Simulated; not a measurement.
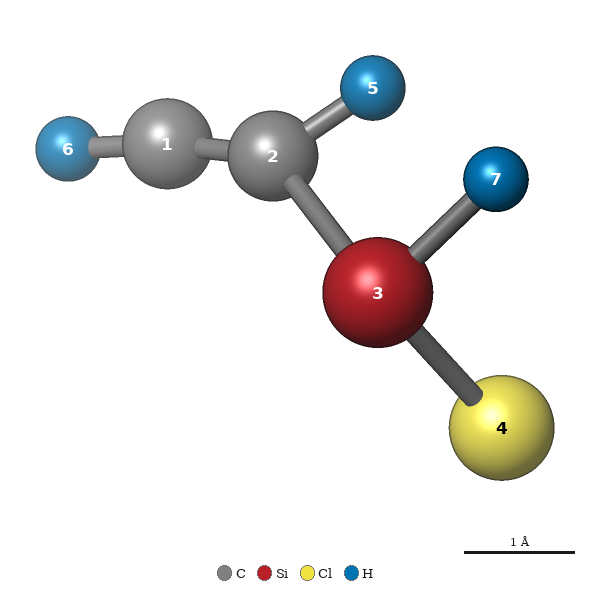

Orthographic view. Depth is shown by fading: the farther an atom, the more it takes the colour of the background. The geometry was computed by an optimisation with PBE-D4/def2-SVP. No frequency run is at hand to confirm it as a minimum.

Write a Z-matrix (Å, degrees) in the order of the atom numbers, with these reference atoms: 2 to 1; 3 to 2, 1; 4 to 3, 2, 1; 5 to 2, 1, 3; 6 to 1, 3, 4; 7 to 3, 2, 5.

```
C  
C    1   1.254
Si   2   2.052   1   145.0
Cl   3   2.124   2   102.5   1    79.9
H    2   1.124   1   133.1   3   167.9
H    1   1.084   3   148.6   4    83.9
H    3   1.546   2    94.2   5     9.4
```

Cost: the run behind this (7 atoms in its input) took 9 s of wall time on 2 threads of AMD EPYC 9R45. The host was shared with other jobs. The program was a development build.
